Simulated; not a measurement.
```sh
dft run in.yaml --threads 4 --pin off --events-out ev --progress --plain --max-ram 9574MiB
```

```yaml
crystal:
  periodic: [false, false, false]
  atoms:
    - {symbol: C, position_ang: [-0.092793, 0.152158, -1.425143]}
    - {symbol: Cl, position_ang: [0.832125, -1.303025, -0.997749]}
    - {symbol: H, position_ang: [-0.306909, 0.701310, -0.510139]}
    - {symbol: H, position_ang: [-1.014634, -0.157967, -1.911085]}
    - {symbol: H, position_ang: [0.508920, 0.754699, -2.101137]}
    - {symbol: Se, position_ang: [0.319673, 0.458904, 6.577426]}
    - {symbol: H, position_ang: [0.807138, -0.580556, 5.660152]}
    - {symbol: H, position_ang: [-0.925858, -0.281674, 6.805395]}
basis:
  gaussian: {orbitals: "def2-TZVPPD.json"}
hamiltonian: {xc: {name: B3LYP}, dispersion: d4}
```

Geometry: a pair of rigid molecules at a changed separation.

Work out the structure from the coordinates.

The species is CH5ClSe. As SMILES it reads `CCl.[SeH2]`. Judged by distances it falls into 2 fragments: CH3Cl, H2Se. It has no ring. Among its groups: C–Cl bond. Coordination: 1 C tetrahedral; 1 Se bent.

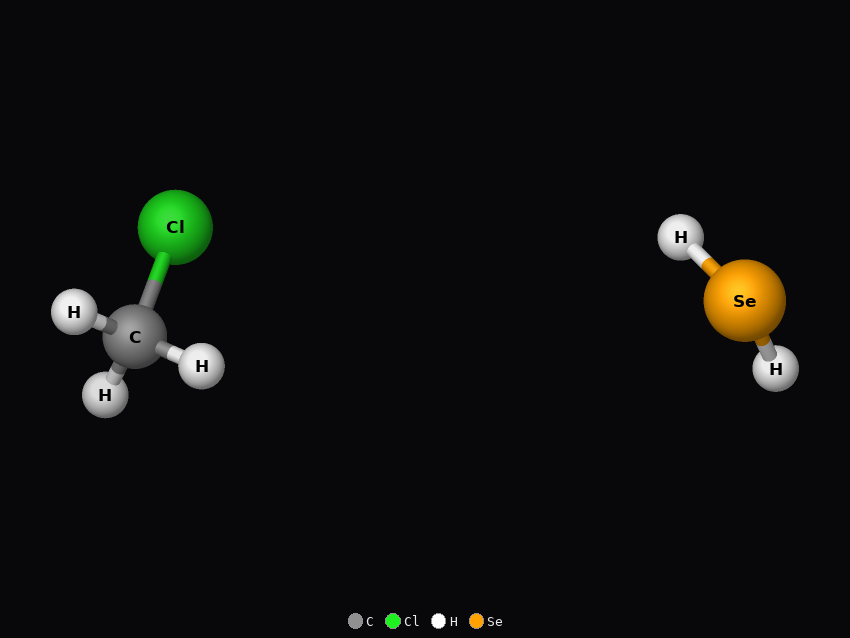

The B3LYP-D4/def2-TZVPPD run behind this (8 atoms in its input) needed 2.5 s of wall time on 4 threads of Arm Neoverse V1. The host was shared with other jobs. The program was a development build.
